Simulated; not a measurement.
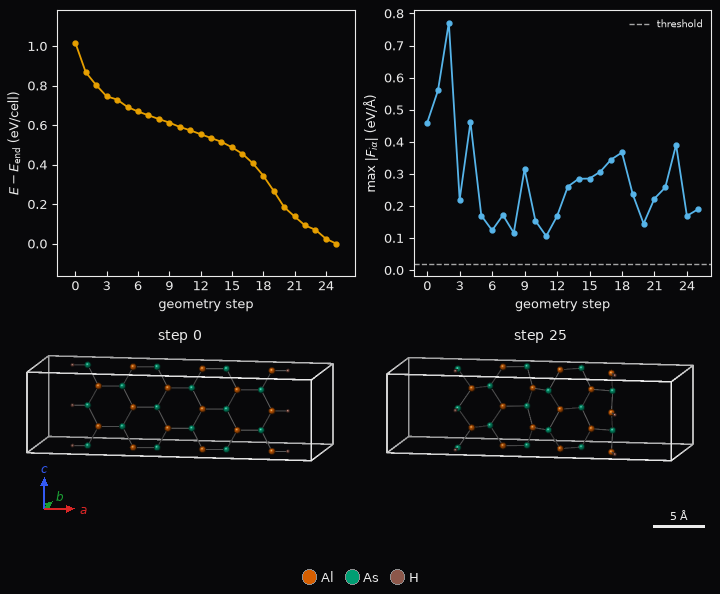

First and last geometry of a relaxation of a wire of composition Al$_{3}$As$_{3}$H, with the history of the run. The picture is a ball-and-stick view of the 2 repeat of the cell, with the vacuum cut short, seen slightly off an axis.

Case: zigzag ribbon, 6 formula units a period, edges capped with H, edge spins parallel.

Computed with DFT PBE, scalar-relativistic, plane waves, PAW.

Input file:
```yaml
crystal:
  lattice:
    - [30.8, 0.0, 0.0]
    - [0.0, 9.7, 0.0]
    - [0.0, 0.0, 4.0582610861]
  atoms:
    - { symbol: Al, position: [0.2324690897, 0.4774173636, 0.5] }
    - { symbol: Al, position: [0.3465780896, 0.4774173636, 1.0] }
    - { symbol: Al, position: [0.4606870894, 0.4774173636, 0.5] }
    - { symbol: Al, position: [0.5747960893, 0.4774173636, 0.0] }
    - { symbol: Al, position: [0.6889050892, 0.4774173636, 0.5] }
    - { symbol: Al, position: [0.803014089, 0.4774173636, 1.0], spin: 1.0 }
    - { symbol: As, position: [0.1944327564, 0.5225826364, 0.0], spin: 1.0 }
    - { symbol: As, position: [0.3085417563, 0.5225826364, 0.5] }
    - { symbol: As, position: [0.4226507561, 0.5225826364, 0.0] }
    - { symbol: As, position: [0.536759756, 0.5225826364, 0.5] }
    - { symbol: As, position: [0.6508687559, 0.5225826364, 0.0] }
    - { symbol: As, position: [0.7649777557, 0.5225826364, 0.5] }
    - { symbol: H, position: [0.8540771802, 0.5077341455, 0.0] }
    - { symbol: H, position: [0.1459228198, 0.4937816936, 1.0] }
basis:
  ecutwfc: 420
kpoints:
  mp_grid: { grid: [1, 1, 13] }
hamiltonian:
  xc: pbe
scf:
  occupations: { method: gaussian, width: 0.05 }
  lower_state_search: "off"
output:
  forces: true
  stress: true
  eigenvalues: true
  populations: true
  write_density: true
  write_potential: true
  elf: true
  volumetric_format: npy
magnetization:
  spin_polarized: true
relax:
  adjacent_minimum: "off"
  f_tol: 0.02
  max_steps: 45
  cell: { fix: [a, b, alpha, beta, gamma], stress_tol: 0.03 }
```

Command:
```bash
dft run input.yaml --threads 4 --pin off --max-ram 11264MiB --backend cpu --events-out ev --progress --plain --runs-dir out
```

> What do the curves and the structures tell?

The run was cut off at its time limit before the relaxation converged, so the last structure is only a point on the way. After 25 geometry steps the energy has fallen by 1.018 eV per cell of the calculation. The largest force component goes from 0.46 to 0.19 eV/Å. The largest move relative to the layer's centre is that of H13, 3.89 Å. By element the largest moves are H 3.89 Å, Al 2.09 Å, As 1.81 Å. Along the periodic axis the drawn cell goes c 8.117 → 7.933 Å (−2.3 %). Among the contacts that change: Al3–As9 2.384 → 2.431 Å, Al1–As7 2.384 → 2.421 Å, Al1–As8 2.384 → 2.405 Å, Al2–As8 2.384 → 2.403 Å. Among the angles between lasting bonds that change: Al3–As10–Al4 116.7° → 93.3°, Al4–As11–Al5 116.7° → 98.7°, Al2–As9–Al3 116.7° → 100.1°. The program noted that the starting moments weren't kept.

Cost: the PBE cell relaxation behind this (14 atoms in its input) was stopped at its time limit after 27 min of wall time on 4 threads of Arm Neoverse V2, with a peak memory of 2.6 GiB. The host was shared with other jobs. The program was a development build.
